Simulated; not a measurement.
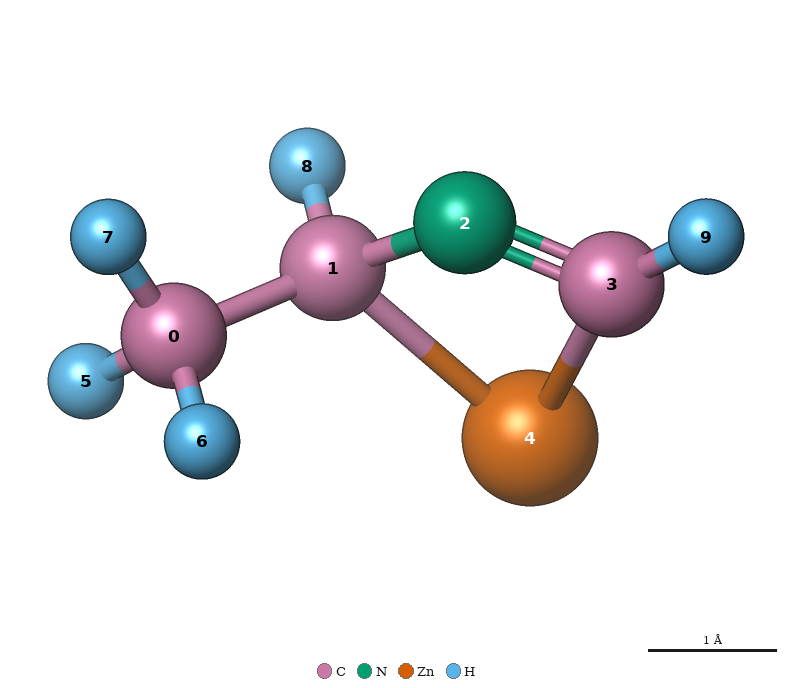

The picture shows the input geometry. Atoms are numbered from 0, in the order of the input.

Input:

```yaml
crystal:
  periodic: [false, false, false]
  atoms:
    - {symbol: C, position_ang: [-1.225036, -0.738150, -0.013927]}
    - {symbol: C, position_ang: [-0.174403, 0.198369, 0.518305]}
    - {symbol: N, position_ang: [1.138325, -0.069077, 0.112920]}
    - {symbol: C, position_ang: [1.890489, 0.694503, -0.529106]}
    - {symbol: Zn, position_ang: [0.276011, 2.074564, -0.477845]}
    - {symbol: H, position_ang: [-2.215249, -0.371662, 0.260779]}
    - {symbol: H, position_ang: [-1.178956, -0.816266, -1.101910]}
    - {symbol: H, position_ang: [-1.113390, -1.747266, 0.399896]}
    - {symbol: H, position_ang: [-0.227391, 0.330132, 1.600160]}
    - {symbol: H, position_ang: [2.912601, 0.393752, -0.766570]}
basis:
  gaussian: {orbitals: def2-SVP}
hamiltonian: {xc: {name: PBE}}
correlation: {method: rpa}
md: {timestep: 0.5 fs, n_steps: 30, ensemble: nvt_langevin, temperature: 700, initial_velocities: maxwell_boltzmann, friction: 0.01, seed: 919}
```

It was started with:

```sh
dft run in.yaml --threads 4 --pin off --events-out ev --progress --plain --max-ram 10444MiB
```

What the program printed:

```
Error: forces are implemented only for Hartree–Fock and Kohn–Sham states of molecules, for MP2, coupled cluster and FCI on these and for active spaces without a correction or with SC-NEVPT2: ask for no forces
```

The input was rejected before any iteration.

The run behind this (10 atoms in its input) lasted 0.05 s of wall time on 4 threads of Arm Neoverse V1. The host was shared with other jobs. The program was a development build.
